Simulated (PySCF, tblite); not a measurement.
# C9H11B: geometry, infrared bands and NMR shifts

What infrared bands and NMR shifts should C9H11B (`B[C@@H]1CCC(=C)/C1=C\C#C`) show?

Computed with tblite 0.8.0 and PySCF 2.14.0, with density-fitted response routines of our own, on a single molecule in the gas phase. Atoms count from 0, in the outputs and in this text.

**1. The starting structure**

21 atoms, charge 0, multiplicity 1; geometry from: force field or distance geometry start.

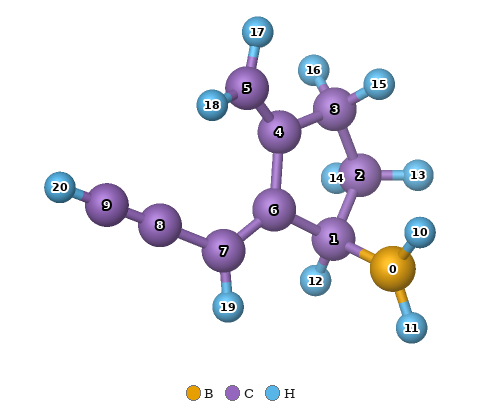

The starting geometry (boron amber, carbon purple, hydrogen blue), atoms numbered.

**2. Optimising the geometry with GFN2-xTB**

What the job is given:

```
{"job": {"kind": "relax", "xc": "GFN2-xTB", "basis": "xTB"}, "charge": 0, "multiplicity": 1}
B     -1.718500     1.876700     0.243400
C     -1.364800     0.506300    -0.494500
C     -1.940800    -0.716900     0.258800
C     -0.829900    -1.306900     1.103600
C      0.426500    -0.722900     0.586000
C      1.612700    -0.978500     1.125500
C      0.117700     0.282200    -0.456600
C      0.949000     0.864800    -1.339100
C      2.342700     0.535400    -1.490200
C      3.502200     0.275900    -1.629400
H     -1.416100     2.057100     1.367800
H     -2.340300     2.707200    -0.331400
H     -1.742300     0.530300    -1.521000
H     -2.833700    -0.460100     0.874400
H     -2.273500    -1.460600    -0.493600
H     -0.964600    -1.015300     2.187500
H     -0.810700    -2.419500     1.031300
H      1.698000    -1.707800     1.928800
H      2.513900    -0.450100     0.850400
H      0.534900     1.566100    -2.048500
H      4.528500     0.053500    -1.753600
```

Launch:

```
$ OMP_NUM_THREADS=1 python probes_run.py task.json out
```

This one command runs all jobs of the session in turn.

Standard output:

```text
step      E/eV     max force
  0    -707.09604    1.852
  1    -707.14287    3.431
  2    -707.18550    1.460
  3    -707.21313    0.296
  4    -707.22121    0.228
  5    -707.23037    0.294
  6    -707.23279    0.128
  7    -707.23579    0.138
  8    -707.23937    0.238
  9    -707.24218    0.196
 10    -707.24426    0.104
 11    -707.24587    0.100
 12    -707.24757    0.113
 13    -707.24940    0.097
 14    -707.25104    0.103
 15    -707.25240    0.106
 16    -707.25371    0.103
 17    -707.25505    0.104
 18    -707.25627    0.095
 19    -707.25733    0.099
 20    -707.25844    0.082
 21    -707.25980    0.121
 22    -707.26153    0.121
 23    -707.26365    0.135
 24    -707.26634    0.172
 25    -707.26976    0.185
 26    -707.27375    0.160
 27    -707.27765    0.162
 28    -707.28077    0.144
 29    -707.28347    0.134
 30    -707.28643    0.153
 31    -707.28955    0.151
 32    -707.29242    0.139
 33    -707.29477    0.106
 34    -707.29671    0.099
 35    -707.29846    0.129
 36    -707.30041    0.151
 37    -707.30286    0.133
 38    -707.30704    0.129
 39    -707.30955    0.132
 40    -707.31258    0.119
 41    -707.31482    0.119
 42    -707.31697    0.140
 43    -707.31900    0.113
 44    -707.32084    0.108
 45    -707.32260    0.088
 46    -707.32442    0.099
 47    -707.32624    0.092
 48    -707.32787    0.087
 49    -707.32944    0.112
 50    -707.33104    0.117
 51    -707.33295    0.094
 52    -707.33513    0.099
 53    -707.33745    0.124
 54    -707.33948    0.122
 55    -707.34123    0.141
 56    -707.34302    0.112
 57    -707.34528    0.099
 58    -707.34698    0.113
 59    -707.34888    0.082
 60    -707.35015    0.069
 61    -707.35093    0.059
 62    -707.35144    0.051
 63    -707.35190    0.043
 64    -707.35227    0.037
 65    -707.35254    0.032
 66    -707.35279    0.034
 67    -707.35309    0.038
 68    -707.35347    0.044
 69    -707.35383    0.045
 70    -707.35410    0.034
 71    -707.35431    0.035
 72    -707.35457    0.041
 73    -707.35492    0.045
 74    -707.35527    0.044
 75    -707.35552    0.033
 76    -707.35568    0.029
 77    -707.35583    0.033
 78    -707.35600    0.037
 79    -707.35614    0.032
 80    -707.35628    0.032
 81    -707.35644    0.034
 82    -707.35667    0.046
 83    -707.35697    0.045
 84    -707.35729    0.035
 85    -707.35759    0.041
 86    -707.35793    0.046
 87    -707.35838    0.062
 88    -707.35897    0.066
 89    -707.35959    0.055
 90    -707.36010    0.046
 91    -707.36051    0.055
 92    -707.36092    0.059
 93    -707.36142    0.055
 94    -707.36193    0.048
 95    -707.36235    0.040
 96    -707.36264    0.037
 97    -707.36289    0.037
 98    -707.36311    0.034
 99    -707.36329    0.027
100    -707.36344    0.028
101    -707.36354    0.022
102    -707.36364    0.020
103    -707.36376    0.025
104    -707.36388    0.024
105    -707.36398    0.028
106    -707.36405    0.041
107    -707.36410    0.056
108    -707.36418    0.026
109    -707.36434    0.069
110    -707.36449    0.083
111    -707.36466    0.053
112    -707.36477    0.025
113    -707.36487    0.046
114    -707.36501    0.075
115    -707.36523    0.078
116    -707.36546    0.049
117    -707.36561    0.017
118    -707.36568    0.023
119    -707.36573    0.023
120    -707.36578    0.015
121    -707.36584    0.019
122    -707.36588    0.024
123    -707.36590    0.016
124    -707.36592    0.011
125    -707.36594    0.011
126    -707.36596    0.014
127    -707.36598    0.011
128    -707.36601    0.012
129    -707.36605    0.017
130    -707.36611    0.029
131    -707.36618    0.031
132    -707.36624    0.023
133    -707.36629    0.019
134    -707.36635    0.028
135    -707.36644    0.042
136    -707.36654    0.042
137    -707.36662    0.025
138    -707.36668    0.018
139    -707.36672    0.022
140    -707.36677    0.029
141    -707.36681    0.024
142    -707.36685    0.015
143    -707.36689    0.016
144    -707.36692    0.020
145    -707.36696    0.022
146    -707.36699    0.013
147    -707.36701    0.009
```

Step by step: (not every step is listed)

```csv
step,energy from step 0 (eV),largest force (eV/Å)
0,0.0000,1.8525
1,-0.0468,3.4313
2,-0.0895,1.4603
3,-0.1171,0.2961
4,-0.1252,0.2277
5,-0.1343,0.2945
6,-0.1368,0.1276
7,-0.1397,0.1385
8,-0.1433,0.2378
21,-0.1638,0.1210
34,-0.2007,0.0992
47,-0.2302,0.0917
60,-0.2541,0.0688
73,-0.2589,0.0451
86,-0.2619,0.0461
99,-0.2672,0.0271
112,-0.2687,0.0247
125,-0.2699,0.0110
138,-0.2706,0.0180
142,-0.2708,0.0150
143,-0.2708,0.0156
144,-0.2709,0.0202
145,-0.2709,0.0220
146,-0.2709,0.0132
147,-0.2710,0.0086
```

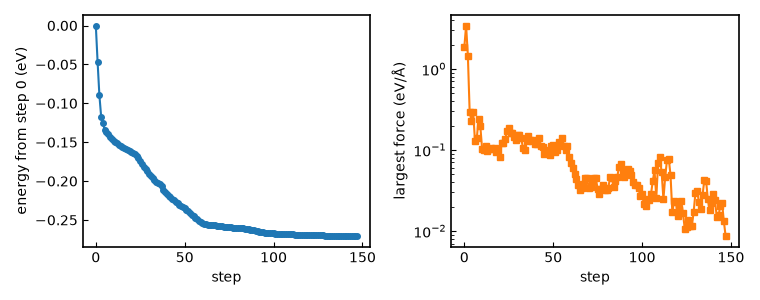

Energy and largest force along the relaxation.

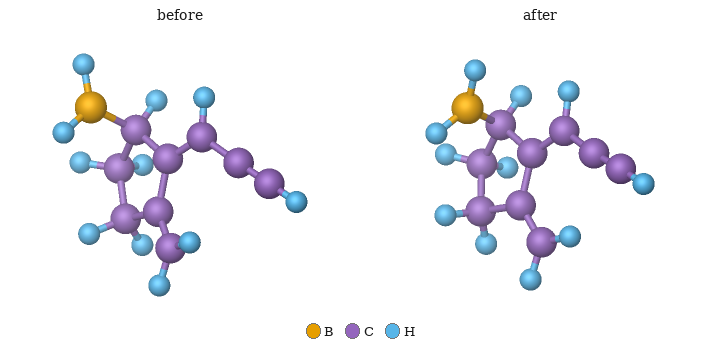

Before and after, at one scale.

Distances of close pairs at the start and the end, largest changes first:

```
  bond  before (Å)  after (Å)  change (Å)
 C7–C8       1.440      1.402      -0.038
C3–H15       1.130      1.093      -0.038
 C3–C4       1.479      1.507      +0.028
C3–H16       1.115      1.090      -0.025
C2–H13       1.115      1.090      -0.025
 B0–C1       1.596      1.572      -0.024
 C4–C6       1.481      1.460      -0.021
 C1–C2       1.548      1.530      -0.018
```

The final coordinates are the input of the step that follows.

**3. Vibrational analysis with GFN2-xTB**

What the job is given:

```
{"job": {"kind": "ir", "xc": "GFN2-xTB", "basis": "xTB"}, "charge": 0, "multiplicity": 1}
B     -1.320958     1.755273     0.141361
C     -1.496460     0.349271    -0.538657
C     -2.051709    -0.819543     0.277270
C     -0.946918    -1.152423     1.281124
C      0.333069    -0.751157     0.593593
C      1.536779    -1.205604     0.927737
C      0.005676     0.171549    -0.488880
C      0.840365     0.821300    -1.330066
C      2.240370     0.755179    -1.348341
C      3.440519     0.771263    -1.443105
H     -1.212639     1.851346     1.301264
H     -1.256860     2.713172    -0.526730
H     -1.882332     0.357429    -1.557645
H     -2.992480    -0.568475     0.766727
H     -2.226983    -1.676652    -0.377962
H     -1.064699    -0.558501     2.190555
H     -0.943083    -2.203521     1.569539
H      1.657829    -1.907081     1.736326
H      2.428477    -0.897443     0.413925
H      0.414666     1.456668    -2.097919
H      4.488449     0.754896    -1.490588
```

Standard output:

```text
mode    cm-1     km/mol
  1      44.9      0.24
  2      87.6      5.67
  3     139.0      0.16
  4     163.0     12.10
  5     170.5      0.34
  6     274.5      0.13
  7     289.5      5.02
  8     335.3      7.02
  9     384.0      0.49
 10     391.7      4.93
 11     398.4      3.90
 12     440.8      0.55
 13     531.2      4.03
 14     600.7     12.72
 15     620.1      7.50
 16     631.9     11.81
 17     674.7      9.12
 18     709.1      4.55
 19     766.2      6.59
 20     795.7     16.27
 21     809.6     20.86
 22     822.2    110.89
 23     860.2      5.66
 24     883.5     17.20
 25     912.9      7.65
 26     940.6      0.98
 27    1025.7      2.33
 28    1044.4      3.35
 29    1055.9      2.32
 30    1074.3     22.70
 31    1122.0      3.01
 32    1141.0     16.66
 33    1148.1     12.62
 34    1185.1     16.53
 35    1201.2     60.63
 36    1221.7      8.66
 37    1274.4      2.23
 38    1296.7      1.89
 39    1315.3      3.35
 40    1327.4      5.36
 41    1406.9      0.91
 42    1468.5      2.33
 43    1497.8      0.23
 44    1608.2      1.72
 45    1688.5      4.68
 46    2227.2      0.68
 47    2639.7    120.12
 48    2672.1    120.95
 49    2954.9      4.09
 50    2967.1     51.02
 51    2983.2     76.38
 52    2998.9     33.02
 53    3003.2     73.34
 54    3035.0     24.45
 55    3106.9     26.42
 56    3157.9     12.18
 57    3393.3      5.77
```

Which atoms move in the most intense modes:

```csv
cm⁻¹,km/mol,atoms
822,110.9,"H11 33 %, H10 31 %, B0 20 %"
1201,60.6,"H11 26 %, H10 25 %, B0 16 %"
2640,120.1,"H11 61 %, H10 34 %"
2672,121.0,"H10 58 %, H11 31 %, B0 11 %"
2967,51.0,"H15 55 %, H14 30 %"
2983,76.4,H12 84 %
2999,33.0,"H16 53 %, H13 37 %"
3003,73.3,"H13 51 %, H16 34 %"
```

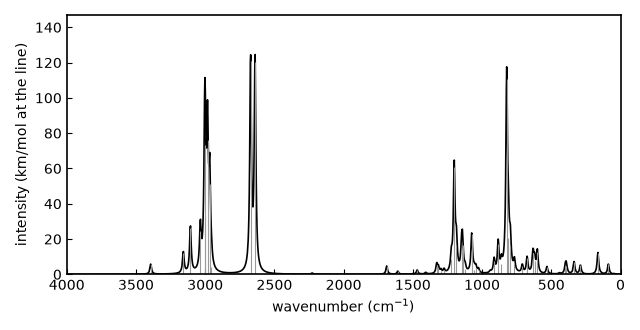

The infrared spectrum from these modes, unscaled. Lines are broadened to a width of 14 cm⁻¹ (Lorentzian).

**4. Shielding tensors: PBE0/pcSseg-1**

The job, as its differences from that of step 3:

```diff
@@ -1,2 +1,2 @@
-{"job": {"kind": "ir", "xc": "GFN2-xTB", "basis": "xTB"}, "charge": 0, "multiplicity": 1}
+{"job": {"kind": "nmr", "xc": "PBE0", "basis": "pcSseg-1"}, "charge": 0, "multiplicity": 1}
 B     -1.320958     1.755273     0.141361
```

Level: GIAO PBE0/pcSseg-1 NMR shielding, non-relativistic, gas phase.

Standard output:

```text
coarse grid: 17680 points
cycle   1  E = -373.6730404326  dE =  1.508e+00  |g| = 4.384e-01  |ddm| = 4.494e+00
cycle   2  E = -373.6802574211  dE = -7.217e-03  |g| = 4.216e-01  |ddm| = 1.052e+00
cycle   3  E = -373.7255469628  dE = -4.529e-02  |g| = 8.378e-02  |ddm| = 5.244e-01
cycle   4  E = -373.7269133299  dE = -1.366e-03  |g| = 4.504e-02  |ddm| = 1.270e-01
cycle   5  E = -373.7273978755  dE = -4.845e-04  |g| = 1.808e-02  |ddm| = 5.079e-02
cycle   6  E = -373.7274698931  dE = -7.202e-05  |g| = 5.309e-03  |ddm| = 1.663e-02
cycle   7  E = -373.7274773139  dE = -7.421e-06  |g| = 1.388e-03  |ddm| = 5.480e-03
final grid: 171176 points
cycle   8  E = -373.7887288467  dE = -5.957e-05  |g| = 8.371e-03  |ddm| = 7.621e-02
cycle   9  E = -373.7887255331  dE =  3.314e-06  |g| = 9.298e-03  |ddm| = 1.997e-02
cycle  10  E = -373.7887472227  dE = -2.169e-05  |g| = 1.899e-03  |ddm| = 1.127e-02
cycle  11  E = -373.7887480939  dE = -8.712e-07  |g| = 4.099e-04  |ddm| = 2.178e-03
cycle  12  E = -373.7887481337  dE = -3.985e-08  |g| = 1.265e-04  |ddm| = 4.496e-04
cycle  13  E = -373.7887481374  dE = -3.695e-09  |g| = 4.511e-05  |ddm| = 1.783e-04
cycle  14  E = -373.7887481379  dE = -4.480e-10  |g| = 1.978e-05  |ddm| = 5.840e-05
converged SCF energy = -373.7887481379

GIAO shielding tensors (ppm)
atom      isotropic    diamagn.    paramagn.     s11        s22        s33       span
  0 B       50.931     193.933    -143.002      5.802     14.681    132.310    126.508
  1 C      132.492     248.582    -116.089    105.671    119.006    172.799     67.129
  2 C      157.587     246.410     -88.824    137.736    163.707    171.317     33.581
  3 C      150.281     247.918     -97.637    118.596    154.032    178.216     59.620
  4 C       31.950     258.455    -226.505    -78.726     43.175    131.400    210.126
  5 C       64.384     253.479    -189.094    -47.682     74.097    166.737    214.419
  6 C       43.238     262.743    -219.505    -66.691     55.252    141.152    207.843
  7 C       69.508     252.671    -183.163    -27.105     79.343    156.287    183.392
  8 C      100.113     253.286    -153.173     -0.635      5.840    295.134    295.769
  9 C       84.065     259.559    -175.494     34.294     48.911    168.990    134.697
 10 H       26.524      30.458      -3.934     21.789     27.047     30.736      8.947
 11 H       26.114      30.477      -4.363     22.297     25.877     30.168      7.871
 12 H       28.378      31.573      -3.195     23.110     28.435     33.589     10.479
 13 H       29.726      29.032       0.695     25.518     27.138     36.523     11.005
 14 H       29.568      30.028      -0.460     24.651     27.907     36.146     11.495
 15 H       28.635      29.960      -1.325     24.806     26.916     34.182      9.376
 16 H       29.063      29.873      -0.811     24.623     27.953     34.612      9.989
 17 H       25.830      30.190      -4.361     23.047     24.257     30.185      7.138
 18 H       24.364      32.759      -8.395     20.633     24.629     27.829      7.196
 19 H       26.013      30.294      -4.281     21.255     25.890     30.894      9.639
 20 H       28.086      34.219      -6.133     24.724     25.223     34.311      9.587
```

Run time: 1.7 min. Hardware: 1 thread of Arm Neoverse N1, shared host; peak memory 0.93 GiB.

The references, computed at this level on geometries of the same kind, shield at (ppm): 1H TMS 31.72, 13C TMS 186.9, 11B BF3·OEt2 100.1. Their shielding less the atom's gives the shift. The references are single molecules in the gas phase. Atoms listed in one row are averaged.

```
   atoms                                environment  σ (ppm)  δ (ppm)  δ scaled to CDCl3
      C4            fully substituted alkene carbon     31.9    155.0              149.3
      C6            fully substituted alkene carbon     43.2    143.7              138.3
      C5                       terminal =CH2 carbon     64.4    122.5              117.7
      C7                                  alkene CH     69.5    117.4              112.7
      C9                     terminal alkyne carbon     84.1    102.9               98.5
      C8                              alkyne carbon    100.1     86.8               82.8
      C1                 allylic sp3 CH bonded to B    132.5     54.4               51.2
      C3                            allylic sp3 CH2    150.3     36.6               33.8
      C2                          sp3 CH2 in a ring    157.6     29.3               26.7
     H18         hydrogen on a terminal =CH2 carbon    24.36     7.35               7.04
     H17         hydrogen on a terminal =CH2 carbon    25.83     5.89               5.66
     H19                   hydrogen on an alkene CH    26.01     5.70               5.48
H10, H11            hydrogen on a boron bonded to C    26.32     5.40                  –
     H20       hydrogen on a terminal alkyne carbon    28.09     3.63               3.53
     H12  hydrogen on an allylic sp3 CH bonded to B    28.38     3.34               3.25
     H15             hydrogen on an allylic sp3 CH2    28.63     3.08               3.01
     H16             hydrogen on an allylic sp3 CH2    29.06     2.65               2.61
     H14           hydrogen on an sp3 CH2 in a ring    29.57     2.15               2.13
     H13           hydrogen on an sp3 CH2 in a ring    29.73     1.99               1.98
      B0                     boron bonded to C, 2 H     50.9     49.1                  –
```

The scaled column applies a straight-line fit of computed shieldings to shifts measured in CDCl3 (root-mean-square error 0.16 ppm for H, 1.9 ppm for C).

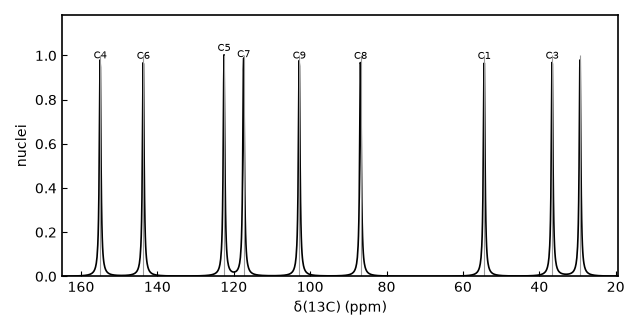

13C lines at the computed shifts, without couplings. Lines are broadened to a width of 0.50 ppm (Lorentzian).

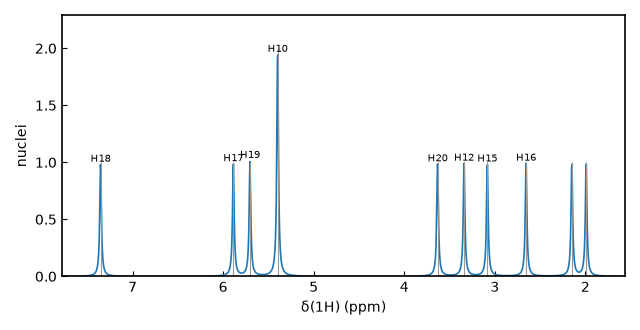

1H lines at the computed shifts, without couplings. Lines are broadened to a width of 0.02 ppm (Lorentzian).

The run also stored atomic charges by several schemes (e):

```
atoms  Mulliken    IAO  Hirshfeld  ESP fit
   B0      0.16  -0.01       0.10     0.13
   C1     -0.31  -0.25      -0.10     0.08
   C2     -0.10  -0.25      -0.07    -0.25
   C3     -0.14  -0.27      -0.07    -0.10
   C4     -0.35   0.00       0.01     0.18
   C5      0.00  -0.31      -0.10    -0.55
   C6     -0.26   0.05       0.03     0.01
   C7     -0.08  -0.16      -0.03    -0.28
   C8      0.31  -0.02      -0.03     0.15
   C9     -0.32  -0.23      -0.09    -0.47
```

Mulliken charges:

B0 0.16; C1 -0.31; C2 -0.10; C3 -0.14; C4 -0.35; C5 0.00; C6 -0.26; C7 -0.08; C8 0.31; C9 -0.32; H10 0.01; H11 0.01; H12 0.13; H13 0.12; H14 0.12; H15 0.15; H16 0.13; H17 0.10; H18 0.14; H19 0.12; H20 0.05

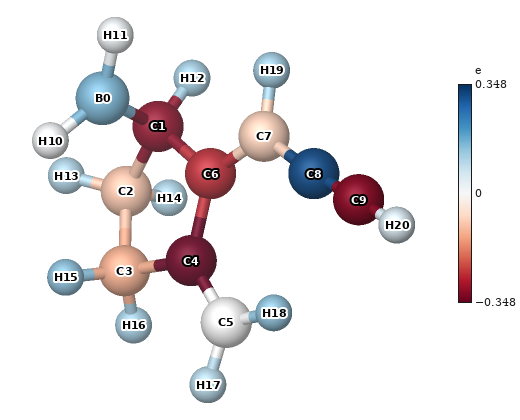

Mulliken charges, as colours on the atoms.

Mayer bond orders: B0–C1 0.91, C1–C2 1.02, C2–C3 1.03, C3–C4 1.03, C4–C5 2.00, C4–C6 1.00, C6–C7 1.69, C7–C8 1.10, C8–C9 2.35, C6–C1 0.96.

Ring of atoms C1, C2, C3, C4, C6: NICS(0) -2.4, NICS(1) -2.9, NICS(1)zz -3.0 ppm (means of both faces).

**5. Results**

| quantity | value |
| --- | --- |
| strongest single infrared mode (GFN2-xTB) | 2672 cm⁻¹, 121 km/mol |
| zero-point energy (GFN2-xTB) | 104.2 kcal/mol |
| 13C shifts against TMS (PBE0/pcSseg-1) | 155.0, 143.7, 122.5, 117.4, 102.9, 86.8, 54.4, 36.6, 29.3 ppm |
| 1H shifts against TMS (PBE0/pcSseg-1, means over atoms taken as alike) | 7.35, 5.89, 5.70, 5.40, 3.63, 3.34, 3.08, 2.65, 2.15, 1.99 ppm |
| 11B shifts against BF3·OEt2 (PBE0/pcSseg-1) | 49.1 ppm |

In words: Relaxing lowered the energy by 0.271 eV in 147 steps; the close pair that moved most is C7–C8, from 1.440 to 1.402 Å. All 57 modes are real, so the xTB geometry is a minimum. The strongest single mode, at 2672 cm⁻¹, moves mainly H10 and H11. Unscaled tight-binding wavenumbers are off by several per cent, some by more. Its intensities can rank the bands wrongly. At PBE0/pcSseg-1: The largest span, 296 ppm, is at C8, where the paramagnetic term is -153 ppm.
